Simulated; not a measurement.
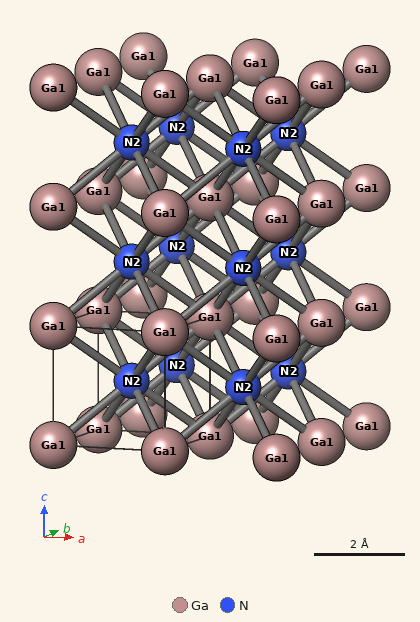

The structure as given in the input (ball-and-stick view of the cell of the calculation, repeated 2 × 2 × 3, seen slightly off an axis; atoms are numbered from 1 in the order of the input). An atom can appear more than once, as a periodic image. Near neighbours in the periodic cell (some may lie outside the picture): Ga has 8 N at 2.33 Å; N has 8 Ga at 2.33 Å.

# Run report: GaN, single-point calculation

GaN (Pm-3m, 2 atoms in the cell), computed with DFT, r2SCAN, plane waves, PAW, no spin polarisation.

The structure was built on a prototype by a generator. The geometry comes from this level: r2SCAN. It belongs to a series of runs on one base structure; here: drawn settings. Figures and captions count atoms from 1; the log counts them from 0 in places.

### Input file
```yaml
crystal:
  lattice:
    - [2.6955547957, 0.0, 0.0]
    - [0.0, 2.6955547957, 0.0]
    - [0.0, 0.0, 2.6955547957]
  atoms:
    - { symbol: Ga, position: [0.0, 0.0, 0.0] }
    - { symbol: "N", position: [0.5, 0.5, 0.5] }
kpoints:
  mp_grid: { grid: [4, 4, 4] }
hamiltonian:
  xc: r2scan
scf:
  occupations: { method: fermi_dirac, width: 0.02 }
output:
  optics:
    e_range: [2, 6]
    de: 0.2
    sigma: 0.15
    scissors: 0
    scheme: fermi_dirac
    drude_damping: 0.02
    bands: { spectra_wanted_up_to: 6 }
```

Hardware: 4 threads of Arm Neoverse V1, 24 GiB of memory available, shared host.

Launched with:
```bash
dft run input.yaml --threads 4 --pin off --max-ram 3686MiB --backend cpu --events-out ev --progress --plain --runs-dir out
```

### Output
```
Engine: dft, aarch64-unknown-linux-gnu
Pseudopotentials: kind: paw
Pseudopotential: Ga, paw, valence charge 13, recommended cutoff 500 eV (meta_gga), Ga.paw
Pseudopotential: N, paw, valence charge 5, recommended cutoff 500 eV (meta_gga), N.paw
Functional definition: r2SCAN
  parameter k0 = 0.174
  parameter k1 = 0.065
  parameter a1 = 4.9479
  exchange = r2scan_x(k0 = k0, k1 = k1, a1 = a1)
  correlation = r2scan_c
Crystal: 2 atoms, lattice volume = 19.586 Å³
Basis set: ecut = 500 eV, 485 PW (Γ), exchange–correlation on 80×80×80 points (64 copies of the dense FFT grid, shifted against one another)
Bands: 13, of which v1, the nominal top of the filled ones, is band 9 counted from 1 (8 counted from 0)
Symmetry: 48 space group operations
Space group: Pm-3m (ITA 221), of the structure as read, at distance tolerance 2.7e-5 Å
k-points: 10 of 64
Non-local potential: Ga, projectors of the file, l = 0: 2, l = 1: 2, l = 2: 3, l = 3: 1
Non-local potential: N, projectors of the file, l = 0: 2, l = 1: 2, l = 2: 1
PAW form: soft (Blöchl's): semilocal exchange-correlation on the pseudo side does not see the compensation charge
PAW frozen core: Ga, regenerated for the run's functional (the file was generated under x = pbe(κ = 0.804, μ = 0.2195149727645171), c = pbe(β = 0.06672455060314922))
PAW frozen core: N, regenerated for the run's functional (the file was generated under x = pbe(κ = 0.804, μ = 0.2195149727645171), c = pbe(β = 0.06672455060314922))
PAW one-centre angular grid: Ga, 590 points (default); XC on 160 Gauss nodes
PAW one-centre angular grid: N, 302 points (default); XC on 160 Gauss nodes
Initial density: superposition of atomic densities (neutral atoms: chi_scale 0, normalization atom), corrected by the library's trained network
Initial wavefunctions: pseudopotential atomic-orbital guess
Functional: x = r2scan, c = r2scan; τ floored in thin density (d = 2e-4 eV/Å³)
SCF iter   1: F=—  HF=-4172.755020 eV  |F-HF|=—  |Δ(HF+E_count)|=         —  Δρ=1.12e-2  dr2=1.02e-2  dr2_τ=4.15e-2  ethr=1.77e-3  ⟨swp⟩=4.9  Hψ=711  notcnv=0
preconditioner: auto → none  [insulator: Δε(μ)=0.210 eV  Ē_g=19.439 eV  σ=0.020 eV  W_gap=0.58  n_scr=6 (ndim 8)  ℏωp=35.6 eV  f_vac=0.000  D(μ)=4.56/eV (n_scr^D=80)  ε∞_Penn≈4.4]
SCF iter   2: F=—  HF=-4172.817865 eV  |F-HF|=—  |Δ(HF+E_count)|=   6.28e-2  Δρ=4.62e-3  dr2=3.13e-3  dr2_τ=1.23e-4  ethr=5.64e-5  ⟨swp⟩=2.3  Hψ=345  notcnv=0
SCF iter   3: F=—  HF=-4172.818398 eV  |F-HF|=—  |Δ(HF+E_count)|=   5.34e-4  Δρ=2.96e-3  dr2=5.81e-4  dr2_τ=8.00e-5  ethr=1.74e-5  ⟨swp⟩=2.0  Hψ=249  notcnv=0
SCF iter   4: F=—  HF=-4172.818651 eV  |F-HF|=—  |Δ(HF+E_count)|=   2.53e-4  Δρ=1.23e-3  dr2=1.78e-4  dr2_τ=1.82e-5  ethr=3.23e-6  ⟨swp⟩=2.1  Hψ=192  notcnv=0
SCF iter   5: F=—  HF=-4172.818683 eV  |F-HF|=—  |Δ(HF+E_count)|=   3.20e-5  Δρ=1.86e-4  dr2=2.94e-6  dr2_τ=4.84e-7  ethr=9.89e-7  ⟨swp⟩=2.6  Hψ=210  notcnv=0
SCF iter   6: F=—  HF=-4172.818682 eV  |F-HF|=—  |Δ(HF+E_count)|=   1.70e-6  Δρ=4.05e-5  dr2=1.55e-7  dr2_τ=6.41e-9  ethr=1.63e-8  ⟨swp⟩=2.1  Hψ=214  notcnv=0
SCF iter   7: F=—  HF=-4172.818684 eV  |F-HF|=—  |Δ(HF+E_count)|=   2.52e-6  Δρ=6.57e-6  dr2=9.51e-9  dr2_τ=6.72e-10  ethr=8.60e-10  ⟨swp⟩=2.0  Hψ=221  notcnv=0
SCF iter   8: F=—  HF=-4172.818684 eV  |F-HF|=—  |Δ(HF+E_count)|=   2.51e-9  Δρ=8.07e-7  dr2=1.27e-10  dr2_τ=2.01e-12  ethr=5.28e-11  ⟨swp⟩=2.5  Hψ=189  notcnv=0
SCF iter   9: F=-4172.818684 eV  HF=-4172.818684 eV  |F-HF|=9.09e-13  |Δ(HF+E_count)|=  2.27e-11  Δρ=7.04e-8  dr2=9.65e-13  dr2_τ=1.73e-14  ethr=1.00e-12  ⟨swp⟩=3.0  Hψ=341  notcnv=0
SCF 1 converged in 9 iterations: F = -4172.818684 eV  dr2 = 9.65e-13
  greatest PAW one-centre occupation: 0.996 electrons in one spin orbital (limit 2), on the Ga atom at site 0 (counted from 0), in its partial waves of l = 2
```

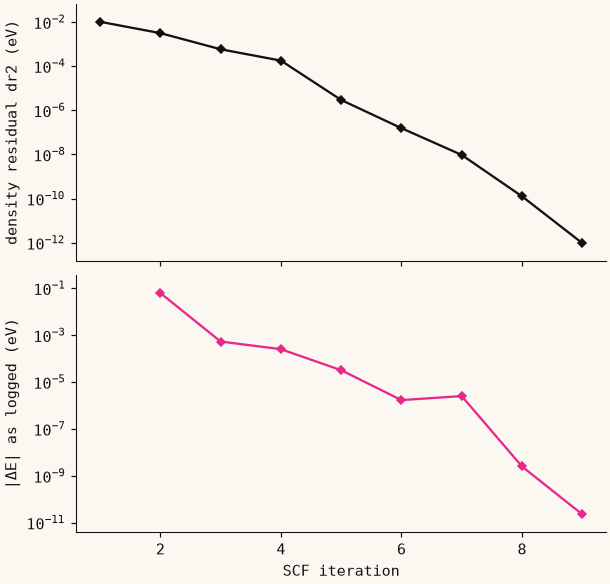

Convergence of the self-consistent field: density residual dr2 and size of the energy change against the SCF iteration. The residual falls at every step.

```
NSCF: frozen V_eff on 10 k-points
Optics k sum: 0 of 10 k-points
Optics k sum: 1 of 10 k-points
Optics k sum: 2 of 10 k-points
Optics k sum: 3 of 10 k-points
Optics k sum: 4 of 10 k-points
Optics k sum: 5 of 10 k-points
Optics k sum: 6 of 10 k-points
Optics k sum: 7 of 10 k-points
Optics k sum: 8 of 10 k-points
Optics k sum: 9 of 10 k-points
Optics k sum: 10 of 10 k-points
Optics k sum: 0 of 10 k-points
Optics k sum: 1 of 10 k-points
Optics k sum: 2 of 10 k-points
Optics k sum: 3 of 10 k-points
Optics k sum: 4 of 10 k-points
Optics k sum: 5 of 10 k-points
Optics k sum: 6 of 10 k-points
Optics k sum: 7 of 10 k-points
Optics k sum: 8 of 10 k-points
Optics k sum: 9 of 10 k-points
Optics k sum: 10 of 10 k-points
Optics k sum: 0 of 10 k-points
Optics k sum: 1 of 10 k-points
Optics k sum: 2 of 10 k-points
Optics k sum: 3 of 10 k-points
Optics k sum: 4 of 10 k-points
Optics k sum: 5 of 10 k-points
Optics k sum: 6 of 10 k-points
Optics k sum: 7 of 10 k-points
Optics k sum: 8 of 10 k-points
Optics k sum: 9 of 10 k-points
Optics k sum: 10 of 10 k-points
Optics k sum: 0 of 10 k-points
Optics k sum: 1 of 10 k-points
Optics k sum: 2 of 10 k-points
Optics k sum: 3 of 10 k-points
Optics k sum: 4 of 10 k-points
Optics k sum: 5 of 10 k-points
Optics k sum: 6 of 10 k-points
Optics k sum: 7 of 10 k-points
Optics k sum: 8 of 10 k-points
Optics k sum: 9 of 10 k-points
Optics k sum: 10 of 10 k-points
Optics k sum: 0 of 10 k-points
Optics k sum: 1 of 10 k-points
Optics k sum: 2 of 10 k-points
Optics k sum: 3 of 10 k-points
Optics k sum: 4 of 10 k-points
Optics k sum: 5 of 10 k-points
Optics k sum: 6 of 10 k-points
Optics k sum: 7 of 10 k-points
Optics k sum: 8 of 10 k-points
Optics k sum: 9 of 10 k-points
Optics k sum: 10 of 10 k-points
output.optics: what the bands over the 15 summed would add to eps1, eps2 and the energy-loss function is held between a lower and an upper bound (7 Lanczos steps). eps1, eps2 and their loss function (loss_summed_bands) are given on every row as the summed bands alone make them. Along an axis, on a row where the two bounds hold the loss function to about 1 % of the greater of itself and 0.5 % of |1/eps|, its cell (loss_completed) is given, with the completed eps1 and eps2 that it is formed of (a cell that is left empty reads nan in the table and null in the record). The two bounds hold it so along every axis on all 21 rows up to 6.000 eV. The run works to bound the rows up to 6.000 eV and no higher ones: a peak of the loss function over that energy may be left empty with no warning. To have the run work for it, set output.optics.bands.spectra_wanted_up_to to a higher energy. perfect_screening_sum, loss_f_sum_n_eff and, beside carriers, perfect_screening_limit are those of loss_summed_bands: over the bounded function the two sums would run over rows that are not all bounded, and lack what the bands left out lay past the top of the energy grid. Bounded is said of the bands left out alone, which are those that the basis at basis.ecutwfc holds: it says nothing of that cutoff, of the k-point mesh, of what the sum inside its cells errs by (eps2_relative_error), of the factors of all_electron_strengths, nor of how far the SCF is converged. The bands left out are taken at the k-points, and what their mean over the points' cells stands off that by is in neither bound: the run's estimate of it, which the test of a row counts in, is 0.17 % of |eps| at the most among the values given; where the mean stood off by over 0.5 % the points' spread read 0.1 to 3 times that
SCF converged after 9 iterations
Free energy (F): -4172.818684 eV
Harris-Foulkes:  -4172.818684 eV  (|F-HF|=9.09e-13)
Internal energy: -4172.813588 eV  (E = F + TS)
E sigma→0 (E₀):  -4172.816136 eV
Entropy (-TS):   -0.005096 eV (-2.548 meV/atom)
Fermi energy:    13.555464 eV
--- Per-component energies (eV) ---
  E_band       = 27.014557
  E_kinetic    = 244.077893
  E_local      = -1666.806190  (includes V_loc(G=0)·N_el)
  E_nonlocal   = 477.378200
  E_hartree    = 779.702908
  E_xc         = -120.631011
  E_vxc        = -142.079502  (∫ρ·V_xc dr)
  E_paw        = -2137.183718  (= ΣΔE_a)
  E_vpaw       = -452.732074  (= ΣTr[D̂ρ^β])
  E_aug_tail   = -0.000025  (compensation charges beyond the density's cutoff)
  E_vtau       = 7.770461  (kinetic-family band-sum trace: ∫τ·v_τ [+ j·A + Jᵃ·Aᵃ] dr)
  E_ewald      = -1748.669010
  E_core_change = -0.682634  (= ΣΔE_core)
  E_smearing   = -0.005096  (= −TS)
  E_closure    = -0.000000  (closes the sum)
  Σ components = -4172.818684   (vs F -4172.818684, Δ=0.00e0)
--- Band table (eV; the first three rows and the last of 10) ---
  k-point 0: bands = ["-5.1199", "-2.8222", "-2.8222", "-2.2706", "-2.2706", "-2.2706", "11.8295", "11.8295", "11.8295", "11.9925", "23.8518", "23.8518", "28.4142"]
  k-point 1: bands = ["-4.1550", "-2.7977", "-2.6504", "-2.3717", "-2.3717", "-2.2621", "6.7181", "12.5272", "12.5272", "15.1541", "22.2941", "24.9964", "26.7549"]
  k-point 2: bands = ["-2.7732", "-2.5785", "-2.5572", "-2.4699", "-2.4699", "-2.2536", "3.4329", "13.3577", "13.3577", "17.4799", "19.1384", "24.9275", "24.9275"]
  k-point 9: bands = ["-2.7772", "-2.7772", "-2.7772", "-2.1184", "-2.1184", "0.5916", "9.9879", "9.9879", "9.9879", "15.0053", "15.0053", "15.0053", "17.2071"]
```

### File optics_head.txt
```
# E[eV]	eps2_interband_xx	eps2_interband_yy	eps2_interband_zz	eps2_interband_xy	eps2_interband_xz	eps2_interband_yz	eps1_interband_xx	eps1_interband_yy	eps1_interband_zz	eps1_interband_xy	eps1_interband_xz	eps1_interband_yz	eps2_xx	eps2_yy	eps2_zz	eps2_xy	eps2_xz	eps2_yz	eps1_xx	eps1_yy	eps1_zz	eps1
# format = dft-optics/6
# intraband_term = drude
# n_periodic_directions = 3
# eps1_interband_at_0(xx yy zz xy xz yz) = 56.249317 56.249317 56.249317 -0.000000 -0.000000 0.000000
# eps1_interband_at_0_completed(xx yy zz) = 56.449165 56.449165 56.449165
# k_sum = mesh_cells
# eps2_relative_error = 0.0098
# drude_weight_relative_error = 0.0500
# eps1_interband_at_0_relative_error = 0.0500
# f_sum_interband_n_eff(xx yy zz) = 5.918331 5.918331 5.918331
# f_sum_interband_n_eff_momentum_only(xx yy zz) = 5.558647 5.558647 5.558647
# fermi_ev = 13.331386
# fermi_mp_grid = 4 4 4
# fermi_mp_shift = 0 0 0
# occupation_method = fermi_dirac
# smearing_width_ev = 2e-2
# drude_damping_ev = 2e-2
# drude_plasma_energy_squared_ev2(xx yy zz xy xz yz) = 63.044609 63.044609 63.044609 -0.000000 0.000000 0.000000
# drude_plasma_energy_ev(xx yy zz) = 7.940064 7.940064 7.940064
# f_sum_intraband_n_eff(xx yy zz) = 0.895525 0.895525 0.895525
# unresolved_interband_energy_squared_ev2(xx yy zz xy xz yz) = 0.000000 0.000000 0.000000 0.000000 0.000000 0.000000
# f_sum_unresolved_interband_n_eff(xx yy zz) = 0.000000 0.000000 0.000000
# f_sum_n_eff(xx yy zz) = 6.813856 6.813856 6.813856 of n_electrons = 18.000000
# loss_f_sum_n_eff(xx yy zz) = 6.818473 6.818473 6.818473
# perfect_screening_sum(xx yy zz) = 0.999994 0.999994 0.999994
# perfect_screening_sum_on_rows(xx yy zz) = 0.999993 0.999993 0.999993
# perfect_screening_limit(xx yy zz) = 1.000000 1.000000 1.000000
# the maxima of the summed bands' own loss function (the loss_summed_bands columns) are measured between the rows too: peak_sampling_summed_bands says what part of their heights the rows count for, and missed_extrema_summed_bands lists those of which they count for under four fifths, the half width
# peak_sampling_summed_bands_xx(least_part_sampled least_sampled_at_ev n_extrema n_missed) = 9.943975e-1 2.3629917280572474 2 0
# peak_sampling_summed_bands_yy(least_part_sampled least_sampled_at_ev n_extrema n_missed) = 9.943975e-1 2.3629917280572568 2 0
# peak_sampling_summed_bands_zz(least_part_sampled least_sampled_at_ev n_extrema n_missed) = 9.943975e-1 2.362991728057254 2 0
# peak_sampling_completed and missed_extrema_completed say the same of the loss function that is bounded in the bands left out (the loss_completed columns), of its maxima between two points that are bounded alone
# peak_sampling_completed_xx(least_part_sampled least_sampled_at_ev n_extrema n_missed) = 9.864886e-1 2.3441062252354437 2 0
# peak_sampling_completed_yy(least_part_sampled least_sampled_at_ev n_extrema n_missed) = 9.864886e-1 2.3441062252354454 2 0
# peak_sampling_completed_zz(least_part_sampled least_sampled_at_ev n_extrema n_missed) = 9.864886e-1 2.344106225235443 2 0
# n_bands = 15
# n_bands_set_by = photon_energy
# the loss_summed_bands columns' heights are not shown to be converged in n_bands (drawn for output.optics.bands)
# valid_up_to_ev = 13.872388
# evaluated_top_ev = 41.200000
# all_electron_strengths = true
# band_completion = completed
# the eps1, eps2 and loss_summed_bands columns, and eps_inf_summed_bands or eps1_interband_at_0, are the summed bands' own on every row. eps_inf is eps_inf_completed where that is given along all three axes. loss_summed_bands is the loss function of that eps1 and eps2 (beside carriers the total's).
# response = whole
# tolerance = 0.01
# method = lanczos_chains
# lanczos_steps = 7
# chains_run = together
# ended_by = wanted_rows_settled
# boundable_up_to_ev = 14.322388
# wanted_up_to_ev = 6.000000
# the run works to bound the rows up to wanted_up_to_ev and no higher ones, so that a peak of the completed columns over that energy may read nan with no warning: a higher spectra_wanted_up_to under output.optics.bands (a deck at auto types it in the place of auto) has the run work for it too
# change_inside_cells = 0.0017 (estimated)
# the bands left out are taken at the k-points, and what their mean over the points' cells stands off that by is in neither bound: this much, as a part of |eps| at the most among the values given, which the test of a row counts in (under method = linear_solves it holds an estimate of how far a sum a
# bound_at_0(xx yy zz) = bounded bounded bounded
# rows_by_bound_xx(bounded bounds_too_wide limited_by_band_error limited_by_mesh_spread above_boundable_range not_finite) = 21 0 0 0 0 0
# rows_by_bound_yy(bounded bounds_too_wide limited_by_band_error limited_by_mesh_spread above_boundable_range not_finite) = 21 0 0 0 0 0
# rows_by_bound_zz(bounded bounds_too_wide limited_by_band_error limited_by_mesh_spread above_boundable_range not_finite) = 21 0 0 0 0 0
# bounded_ranges_ev_xx = 2.000000-6.000000
# bounded_ranges_ev_yy = 2.000000-6.000000
# bounded_ranges_ev_zz = 2.000000-6.000000
```

### Results in brief

```tsv
quantity	value
outcome	converged
space group (tolerance 0.01 Å)	Pm-3m (221)
electrons treated	18
free energy	−4172.8187 eV
Fermi energy	13.555 eV
band gap	none (metallic)
wall time	3.3 s (CPU time 11 s)
peak memory	0.42 GiB
```

### Remarks

Settings chosen away from the usual ones: drawn settings. The program warns: the optical spectrum is taken on partly filled bands. The k-point mesh is coarse for a cell of this size, so the results may not be converged.
